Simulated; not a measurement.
## Molecular dynamics of SiHClF (charge +1) (part 1 of 4)

SiHClF, charge +1, SMILES F[SiH+]Cl, computed with RKS PBE0-D4/STO-3G.

It belongs to a series of runs on one base structure; here: dynamics from the start. Figures and captions count atoms from 1; the log counts them from 0 in places.

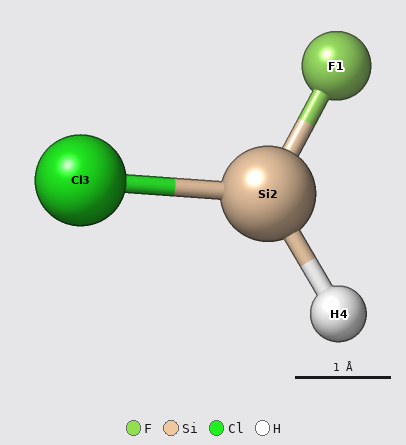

**Figure 1.** The input geometry (ball-and-stick view, seen at an oblique angle; atoms are numbered from 1 in the order of the input).

## Key numbers

```tsv
quantity	value
outcome	finished
mean temperature over the second half	344 K
trajectory	400 steps, 400 fs
ensemble	nve
temperature in the input	700.0 K
time step	1.0 fs
potential energy (last step)	−22851.2236 eV
mean-field energy (last step)	−22851.1702 eV
largest force (length of the vector) (last step)	2.071 eV/Å
hardware	1 thread of an Arm (aarch64) CPU, shared host
wall time	2.8 min
peak memory	0.18 GiB
```

## Remarks

So short a trajectory is not equilibrated.

## The input
```yaml
crystal:
  periodic: [false, false, false]
  atoms:
    - { symbol: F, position_ang: [1.367525, -0.029843, 0.84688] }
    - { symbol: Si, position_ang: [0.023991, -0.139142, 0.009017] }
    - { symbol: Cl, position_ang: [-0.875223, 1.613035, -0.474153] }
    - { symbol: H, position_ang: [-0.516293, -1.44406, -0.381744] }
total_charge: 1
basis:
  gaussian: { orbitals: STO-3G }
hamiltonian:
  xc: pbe0
  dispersion: d4
md:
  timestep: 1.0
  n_steps: 400
  ensemble: nve
  temperature: 700.0
  initial_velocities: maxwell_boltzmann
  seed: 294203
  masses: [{ species: H, mass: 2.014 }]
scf:
  lower_state_search: "off"
```

Launch command:
```bash
dft run input.yaml --threads 1 --pin off --max-ram 2048MiB --backend cpu --events-out ev --progress --plain --runs-dir out
```

## Log
```
Engine: dft, aarch64-unknown-linux-gnu
Functional definition: PBE0
  parameter a = 0.25
  parameter kappa = 0.804
  parameter beta = 0.06672455060314922
  exchange = (1 - a)*pbe_x(kappa = kappa, mu = beta*pi^2/3) + a*exact_x
  correlation = pbe_c(beta = beta)
these checks for a lower state are left out or cut short: stability, starts, cluster_reference, orbital_swaps, neighbouring_geometries, increment
306 factors; integrals over basis functions are off by at most 6.2e-6 eV
mean field evaluation 1: about -22845.4510 eV, gradient 3.4e1 eV
mean field evaluation 2: about -22820.8274 eV, gradient 1.1e2 eV
mean field evaluation 4: about -22851.1777 eV, gradient 5.5e0 eV
mean field evaluation 8: about -22851.2857 eV, gradient 4.0e-2 eV
mean field -22851.28566497 eV, -839.7692590298 hartree, gradient 1.5e-6 eV, S^2 0.000000; 0 other end points of the search recorded, 0 dependent functions left out
the calculation of the forces begins
reference -22851.28567597 eV, -839.7692594342 hartree; 20, 20 occupied and 4, 4 virtual orbitals, 306 factors
md step     0: t =     0.00 fs  T =   700.0 K  F+E_penalty+E_count = -22851.33912436 eV  E_kin = 0.180964 eV  conserved = -22851.15816037 eV  (13 SCF iters)
these checks for a lower state are left out or cut short: stability, starts, cluster_reference, orbital_swaps, neighbouring_geometries, increment
306 factors; integrals over basis functions are off by at most 5.8e-6 eV
mean field evaluation 16: about -22851.2769 eV, gradient 6.5e-1 eV
mean field -22851.27522791 eV, -839.7688754751 hartree, gradient 2.5e-6 eV, S^2 0.000000; 0 other end points of the search recorded, 0 dependent functions left out
the calculation of the forces begins
reference -22851.27523897 eV, -839.7688758816 hartree; 20, 20 occupied and 4, 4 virtual orbitals, 306 factors
md step     1: t =     1.00 fs  T =   660.8 K  F+E_penalty+E_count = -22851.32863249 eV  E_kin = 0.170824 eV  conserved = -22851.15780812 eV  (18 SCF iters, 3 dispersion substeps)
[... from here on the SCF iterations and repeated set-up lines of each step are left out, up to the last step ...]
md step     2: t =     2.00 fs  T =   558.1 K  F+E_penalty+E_count = -22851.30146351 eV  E_kin = 0.144286 eV  conserved = -22851.15717725 eV  (18 SCF iters, 3 dispersion substeps)
md step     3: t =     3.00 fs  T =   427.9 K  F+E_penalty+E_count = -22851.26715965 eV  E_kin = 0.110632 eV  conserved = -22851.15652758 eV  (18 SCF iters, 3 dispersion substeps)
md step     4: t =     4.00 fs  T =   308.6 K  F+E_penalty+E_count = -22851.23582245 eV  E_kin = 0.079780 eV  conserved = -22851.15604197 eV  (18 SCF iters, 3 dispersion substeps)
md step     5: t =     5.00 fs  T =   229.3 K  F+E_penalty+E_count = -22851.21510616 eV  E_kin = 0.059285 eV  conserved = -22851.15582115 eV  (19 SCF iters, 3 dispersion substeps)
md step     6: t =     6.00 fs  T =   203.5 K  F+E_penalty+E_count = -22851.20850554 eV  E_kin = 0.052604 eV  conserved = -22851.15590135 eV  (20 SCF iters, 3 dispersion substeps)
md step     7: t =     7.00 fs  T =   226.3 K  F+E_penalty+E_count = -22851.21475326 eV  E_kin = 0.058495 eV  conserved = -22851.15625799 eV  (20 SCF iters, 3 dispersion substeps)
md step     8: t =     8.00 fs  T =   276.5 K  F+E_penalty+E_count = -22851.22827794 eV  E_kin = 0.071487 eV  conserved = -22851.15679049 eV  (20 SCF iters, 3 dispersion substeps)
md step     9: t =     9.00 fs  T =   323.5 K  F+E_penalty+E_count = -22851.24094229 eV  E_kin = 0.083642 eV  conserved = -22851.15730049 eV  (19 SCF iters, 3 dispersion substeps)
md step    10: t =    10.00 fs  T =   339.4 K  F+E_penalty+E_count = -22851.24526946 eV  E_kin = 0.087754 eV  conserved = -22851.15751575 eV  (19 SCF iters, 3 dispersion substeps)
md step    11: t =    11.00 fs  T =   314.8 K  F+E_penalty+E_count = -22851.23859695 eV  E_kin = 0.081370 eV  conserved = -22851.15722654 eV  (19 SCF iters, 3 dispersion substeps)
md step    12: t =    12.00 fs  T =   268.8 K  F+E_penalty+E_count = -22851.22600413 eV  E_kin = 0.069498 eV  conserved = -22851.15650661 eV  (19 SCF iters, 3 dispersion substeps)
md step    13: t =    13.00 fs  T =   243.6 K  F+E_penalty+E_count = -22851.21880454 eV  E_kin = 0.062985 eV  conserved = -22851.15581997 eV  (18 SCF iters, 3 dispersion substeps)
md step    14: t =    14.00 fs  T =   277.3 K  F+E_penalty+E_count = -22851.22742721 eV  E_kin = 0.071688 eV  conserved = -22851.15573892 eV  (18 SCF iters, 3 dispersion substeps)
md step    15: t =    15.00 fs  T =   373.7 K  F+E_penalty+E_count = -22851.25302055 eV  E_kin = 0.096600 eV  conserved = -22851.15642054 eV  (18 SCF iters, 3 dispersion substeps)
md step    16: t =    16.00 fs  T =   494.3 K  F+E_penalty+E_count = -22851.28522001 eV  E_kin = 0.127791 eV  conserved = -22851.15742932 eV  (18 SCF iters, 3 dispersion substeps)
md step    17: t =    17.00 fs  T =   581.7 K  F+E_penalty+E_count = -22851.30852256 eV  E_kin = 0.150382 eV  conserved = -22851.15814045 eV  (18 SCF iters, 3 dispersion substeps)
md step    18: t =    18.00 fs  T =   593.4 K  F+E_penalty+E_count = -22851.31162667 eV  E_kin = 0.153403 eV  conserved = -22851.15822412 eV  (18 SCF iters, 3 dispersion substeps)
md step    19: t =    19.00 fs  T =   522.0 K  F+E_penalty+E_count = -22851.29269781 eV  E_kin = 0.134949 eV  conserved = -22851.15774902 eV  (18 SCF iters, 3 dispersion substeps)
md step    20: t =    20.00 fs  T =   393.3 K  F+E_penalty+E_count = -22851.25867850 eV  E_kin = 0.101685 eV  conserved = -22851.15699304 eV  (18 SCF iters, 3 dispersion substeps)
md step    21: t =    21.00 fs  T =   251.1 K  F+E_penalty+E_count = -22851.22116313 eV  E_kin = 0.064916 eV  conserved = -22851.15624745 eV  (18 SCF iters, 3 dispersion substeps)
md step    22: t =    22.00 fs  T =   139.6 K  F+E_penalty+E_count = -22851.19182015 eV  E_kin = 0.036095 eV  conserved = -22851.15572528 eV  (18 SCF iters, 3 dispersion substeps)
md step    23: t =    23.00 fs  T =    90.3 K  F+E_penalty+E_count = -22851.17888936 eV  E_kin = 0.023336 eV  conserved = -22851.15555338 eV  (18 SCF iters, 3 dispersion substeps)
md step    24: t =    24.00 fs  T =   113.3 K  F+E_penalty+E_count = -22851.18507675 eV  E_kin = 0.029301 eV  conserved = -22851.15577606 eV  (13 SCF iters, 3 dispersion substeps)
md step    25: t =    25.00 fs  T =   195.4 K  F+E_penalty+E_count = -22851.20686470 eV  E_kin = 0.050521 eV  conserved = -22851.15634374 eV  (19 SCF iters, 3 dispersion substeps)
md step    26: t =    26.00 fs  T =   303.0 K  F+E_penalty+E_count = -22851.23541102 eV  E_kin = 0.078322 eV  conserved = -22851.15708926 eV  (18 SCF iters, 3 dispersion substeps)
md step    27: t =    27.00 fs  T =   393.1 K  F+E_penalty+E_count = -22851.25933632 eV  E_kin = 0.101615 eV  conserved = -22851.15772150 eV  (18 SCF iters, 3 dispersion substeps)
md step    28: t =    28.00 fs  T =   431.0 K  F+E_penalty+E_count = -22851.26932749 eV  E_kin = 0.111424 eV  conserved = -22851.15790383 eV  (18 SCF iters, 3 dispersion substeps)
md step    29: t =    29.00 fs  T =   409.0 K  F+E_penalty+E_count = -22851.26319747 eV  E_kin = 0.105741 eV  conserved = -22851.15745661 eV  (18 SCF iters, 3 dispersion substeps)
md step    30: t =    30.00 fs  T =   354.6 K  F+E_penalty+E_count = -22851.24826391 eV  E_kin = 0.091664 eV  conserved = -22851.15659979 eV  (18 SCF iters, 3 dispersion substeps)
md step    31: t =    31.00 fs  T =   316.2 K  F+E_penalty+E_count = -22851.23768992 eV  E_kin = 0.081754 eV  conserved = -22851.15593626 eV  (18 SCF iters, 3 dispersion substeps)
md step    32: t =    32.00 fs  T =   330.4 K  F+E_penalty+E_count = -22851.24141728 eV  E_kin = 0.085420 eV  conserved = -22851.15599768 eV  (18 SCF iters, 3 dispersion substeps)
md step    33: t =    33.00 fs  T =   393.4 K  F+E_penalty+E_count = -22851.25842383 eV  E_kin = 0.101690 eV  conserved = -22851.15673346 eV  (18 SCF iters, 3 dispersion substeps)
md step    34: t =    34.00 fs  T =   463.7 K  F+E_penalty+E_count = -22851.27743923 eV  E_kin = 0.119867 eV  conserved = -22851.15757240 eV  (18 SCF iters, 3 dispersion substeps)
md step    35: t =    35.00 fs  T =   492.5 K  F+E_penalty+E_count = -22851.28528065 eV  E_kin = 0.127312 eV  conserved = -22851.15796884 eV  (18 SCF iters, 3 dispersion substeps)
md step    36: t =    36.00 fs  T =   454.1 K  F+E_penalty+E_count = -22851.27515661 eV  E_kin = 0.117383 eV  conserved = -22851.15777383 eV  (19 SCF iters, 3 dispersion substeps)
md step    37: t =    37.00 fs  T =   356.4 K  F+E_penalty+E_count = -22851.24931359 eV  E_kin = 0.092135 eV  conserved = -22851.15717879 eV  (19 SCF iters, 3 dispersion substeps)
md step    38: t =    38.00 fs  T =   232.0 K  F+E_penalty+E_count = -22851.21645027 eV  E_kin = 0.059971 eV  conserved = -22851.15647911 eV  (20 SCF iters, 3 dispersion substeps)
md step    39: t =    39.00 fs  T =   121.3 K  F+E_penalty+E_count = -22851.18726274 eV  E_kin = 0.031355 eV  conserved = -22851.15590789 eV  (20 SCF iters, 3 dispersion substeps)
md step    40: t =    40.00 fs  T =    58.3 K  F+E_penalty+E_count = -22851.17068349 eV  E_kin = 0.015085 eV  conserved = -22851.15559891 eV  (13 SCF iters, 3 dispersion substeps)
md step    41: t =    41.00 fs  T =    61.9 K  F+E_penalty+E_count = -22851.17159844 eV  E_kin = 0.015990 eV  conserved = -22851.15560821 eV  (13 SCF iters, 3 dispersion substeps)
md step    42: t =    42.00 fs  T =   131.2 K  F+E_penalty+E_count = -22851.18985899 eV  E_kin = 0.033925 eV  conserved = -22851.15593422 eV  (13 SCF iters, 3 dispersion substeps)
md step    43: t =    43.00 fs  T =   246.8 K  F+E_penalty+E_count = -22851.22031138 eV  E_kin = 0.063795 eV  conserved = -22851.15651665 eV  (20 SCF iters, 3 dispersion substeps)
md step    44: t =    44.00 fs  T =   373.9 K  F+E_penalty+E_count = -22851.25387371 eV  E_kin = 0.096663 eV  conserved = -22851.15721108 eV  (19 SCF iters, 3 dispersion substeps)
md step    45: t =    45.00 fs  T =   472.7 K  F+E_penalty+E_count = -22851.27998279 eV  E_kin = 0.122213 eV  conserved = -22851.15776997 eV  (19 SCF iters, 3 dispersion substeps)
md step    46: t =    46.00 fs  T =   513.1 K  F+E_penalty+E_count = -22851.29053775 eV  E_kin = 0.132639 eV  conserved = -22851.15789834 eV  (18 SCF iters, 3 dispersion substeps)
md step    47: t =    47.00 fs  T =   490.8 K  F+E_penalty+E_count = -22851.28432225 eV  E_kin = 0.126886 eV  conserved = -22851.15743582 eV  (18 SCF iters, 3 dispersion substeps)
md step    48: t =    48.00 fs  T =   435.1 K  F+E_penalty+E_count = -22851.26907906 eV  E_kin = 0.112487 eV  conserved = -22851.15659218 eV  (18 SCF iters, 3 dispersion substeps)
md step    49: t =    49.00 fs  T =   394.5 K  F+E_penalty+E_count = -22851.25795153 eV  E_kin = 0.101995 eV  conserved = -22851.15595689 eV  (18 SCF iters, 3 dispersion substeps)
md step    50: t =    50.00 fs  T =   404.5 K  F+E_penalty+E_count = -22851.26062170 eV  E_kin = 0.104564 eV  conserved = -22851.15605784 eV  (18 SCF iters, 3 dispersion substeps)
md step    51: t =    51.00 fs  T =   459.6 K  F+E_penalty+E_count = -22851.27564507 eV  E_kin = 0.118805 eV  conserved = -22851.15684017 eV  (18 SCF iters, 3 dispersion substeps)
md step    52: t =    52.00 fs  T =   516.7 K  F+E_penalty+E_count = -22851.29127099 eV  E_kin = 0.133565 eV  conserved = -22851.15770626 eV  (18 SCF iters, 3 dispersion substeps)
md step    53: t =    53.00 fs  T =   526.5 K  F+E_penalty+E_count = -22851.29417812 eV  E_kin = 0.136105 eV  conserved = -22851.15807357 eV  (18 SCF iters, 3 dispersion substeps)
md step    54: t =    54.00 fs  T =   466.1 K  F+E_penalty+E_count = -22851.27828178 eV  E_kin = 0.120499 eV  conserved = -22851.15778298 eV  (18 SCF iters, 3 dispersion substeps)
md step    55: t =    55.00 fs  T =   349.8 K  F+E_penalty+E_count = -22851.24749162 eV  E_kin = 0.090432 eV  conserved = -22851.15706011 eV  (18 SCF iters, 3 dispersion substeps)
md step    56: t =    56.00 fs  T =   218.0 K  F+E_penalty+E_count = -22851.21261768 eV  E_kin = 0.056362 eV  conserved = -22851.15625607 eV  (18 SCF iters, 3 dispersion substeps)
md step    57: t =    57.00 fs  T =   117.4 K  F+E_penalty+E_count = -22851.18602564 eV  E_kin = 0.030362 eV  conserved = -22851.15566355 eV  (18 SCF iters, 3 dispersion substeps)
md step    58: t =    58.00 fs  T =    83.3 K  F+E_penalty+E_count = -22851.17698006 eV  E_kin = 0.021531 eV  conserved = -22851.15544934 eV  (12 SCF iters, 3 dispersion substeps)
md step    59: t =    59.00 fs  T =   128.4 K  F+E_penalty+E_count = -22851.18886683 eV  E_kin = 0.033206 eV  conserved = -22851.15566088 eV  (12 SCF iters, 3 dispersion substeps)
md step    60: t =    60.00 fs  T =   240.3 K  F+E_penalty+E_count = -22851.21835303 eV  E_kin = 0.062110 eV  conserved = -22851.15624348 eV  (18 SCF iters, 3 dispersion substeps)
md step    61: t =    61.00 fs  T =   383.8 K  F+E_penalty+E_count = -22851.25626937 eV  E_kin = 0.099223 eV  conserved = -22851.15704593 eV  (17 SCF iters, 3 dispersion substeps)
md step    62: t =    62.00 fs  T =   511.7 K  F+E_penalty+E_count = -22851.29011224 eV  E_kin = 0.132293 eV  conserved = -22851.15781877 eV  (18 SCF iters, 3 dispersion substeps)
md step    63: t =    63.00 fs  T =   579.7 K  F+E_penalty+E_count = -22851.30809470 eV  E_kin = 0.149854 eV  conserved = -22851.15824094 eV  (18 SCF iters, 3 dispersion substeps)
md step    64: t =    64.00 fs  T =   565.1 K  F+E_penalty+E_count = -22851.30413489 eV  E_kin = 0.146090 eV  conserved = -22851.15804490 eV  (18 SCF iters, 3 dispersion substeps)
md step    65: t =    65.00 fs  T =   481.6 K  F+E_penalty+E_count = -22851.28175345 eV  E_kin = 0.124515 eV  conserved = -22851.15723832 eV  (18 SCF iters, 3 dispersion substeps)
md step    66: t =    66.00 fs  T =   376.5 K  F+E_penalty+E_count = -22851.25358385 eV  E_kin = 0.097328 eV  conserved = -22851.15625620 eV  (18 SCF iters, 3 dispersion substeps)
md step    67: t =    67.00 fs  T =   305.0 K  F+E_penalty+E_count = -22851.23460326 eV  E_kin = 0.078857 eV  conserved = -22851.15574666 eV  (18 SCF iters, 3 dispersion substeps)
md step    68: t =    68.00 fs  T =   295.9 K  F+E_penalty+E_count = -22851.23252674 eV  E_kin = 0.076498 eV  conserved = -22851.15602872 eV  (18 SCF iters, 3 dispersion substeps)
md step    69: t =    69.00 fs  T =   334.0 K  F+E_penalty+E_count = -22851.24313380 eV  E_kin = 0.086337 eV  conserved = -22851.15679707 eV  (19 SCF iters, 3 dispersion substeps)
md step    70: t =    70.00 fs  T =   376.0 K  F+E_penalty+E_count = -22851.25464706 eV  E_kin = 0.097201 eV  conserved = -22851.15744626 eV  (19 SCF iters, 3 dispersion substeps)
md step    71: t =    71.00 fs  T =   383.3 K  F+E_penalty+E_count = -22851.25667690 eV  E_kin = 0.099082 eV  conserved = -22851.15759498 eV  (19 SCF iters, 3 dispersion substeps)
md step    72: t =    72.00 fs  T =   344.1 K  F+E_penalty+E_count = -22851.24620928 eV  E_kin = 0.088948 eV  conserved = -22851.15726127 eV  (19 SCF iters, 3 dispersion substeps)
md step    73: t =    73.00 fs  T =   274.8 K  F+E_penalty+E_count = -22851.22773750 eV  E_kin = 0.071044 eV  conserved = -22851.15669308 eV  (20 SCF iters, 3 dispersion substeps)
md step    74: t =    74.00 fs  T =   207.1 K  F+E_penalty+E_count = -22851.20969193 eV  E_kin = 0.053538 eV  conserved = -22851.15615430 eV  (20 SCF iters, 3 dispersion substeps)
md step    75: t =    75.00 fs  T =   172.3 K  F+E_penalty+E_count = -22851.20035188 eV  E_kin = 0.044533 eV  conserved = -22851.15581929 eV  (20 SCF iters, 3 dispersion substeps)
md step    76: t =    76.00 fs  T =   190.3 K  F+E_penalty+E_count = -22851.20496388 eV  E_kin = 0.049195 eV  conserved = -22851.15576935 eV  (20 SCF iters, 3 dispersion substeps)
md step    77: t =    77.00 fs  T =   264.2 K  F+E_penalty+E_count = -22851.22431500 eV  E_kin = 0.068298 eV  conserved = -22851.15601745 eV  (20 SCF iters, 3 dispersion substeps)
md step    78: t =    78.00 fs  T =   378.9 K  F+E_penalty+E_count = -22851.25447099 eV  E_kin = 0.097949 eV  conserved = -22851.15652178 eV  (19 SCF iters, 3 dispersion substeps)
md step    79: t =    79.00 fs  T =   504.1 K  F+E_penalty+E_count = -22851.28749456 eV  E_kin = 0.130319 eV  conserved = -22851.15717602 eV  (18 SCF iters, 3 dispersion substeps)
md step    80: t =    80.00 fs  T =   601.4 K  F+E_penalty+E_count = -22851.31326512 eV  E_kin = 0.155477 eV  conserved = -22851.15778856 eV  (18 SCF iters, 3 dispersion substeps)
```
